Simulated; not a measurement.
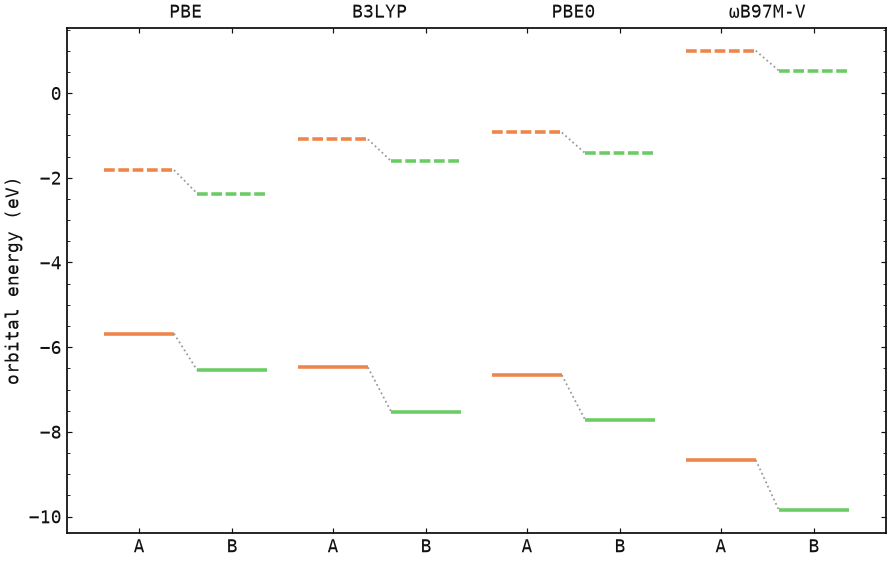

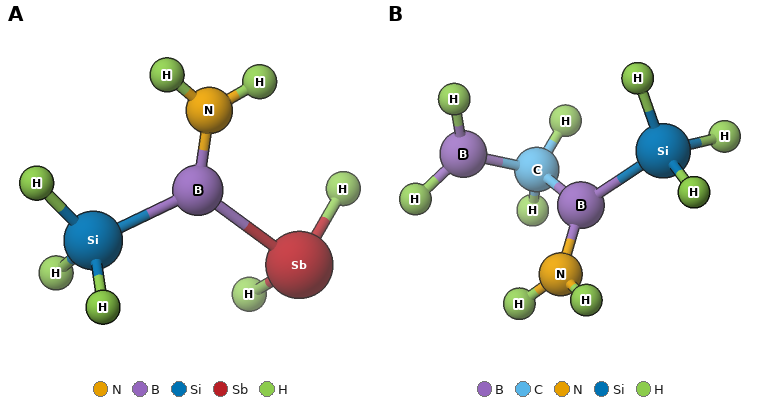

One change: A, BSiSbNH₇ (SMILES N[B]([SiH3])[SbH2]), becomes B, CH₉B₂NSi (SMILES BCB(N)[SiH3]). SbH₂ on B is replaced by CH₄B (bound through C). HOMO (solid) and LUMO (dashed) computed in def2-TZVPP at PBE0-D4/def2-TZVP geometries, both minima by their frequencies, gas phase. Empty levels above zero depend strongly on the basis.

**What does the change do to HOMO and LUMO?**

PBE: the HOMO falls by 0.87 eV, the LUMO falls by 0.56 eV, and the separation goes from 3.86 to 4.18 eV. B3LYP: the HOMO falls by 1.05 eV, the LUMO falls by 0.52 eV, and the separation goes from 5.39 to 5.92 eV. PBE0: the HOMO falls by 1.06 eV, the LUMO falls by 0.49 eV, and the separation goes from 5.73 to 6.30 eV. ωB97M-V: the HOMO falls by 1.19 eV, the LUMO falls by 0.47 eV, and the separation goes from 9.67 to 10.39 eV.

**Do the functionals agree on the effect?**

They agree on the direction for both levels; the HOMO shift lies between −1.19 and −0.87 eV and the LUMO shift between −0.56 and −0.47 eV, while the separations themselves differ by up to 6.2 eV between functionals.

Note: core potentials past krypton; spin-orbit coupling is left out, and with Sb it can shift these values; one conformer of each flexible molecule.
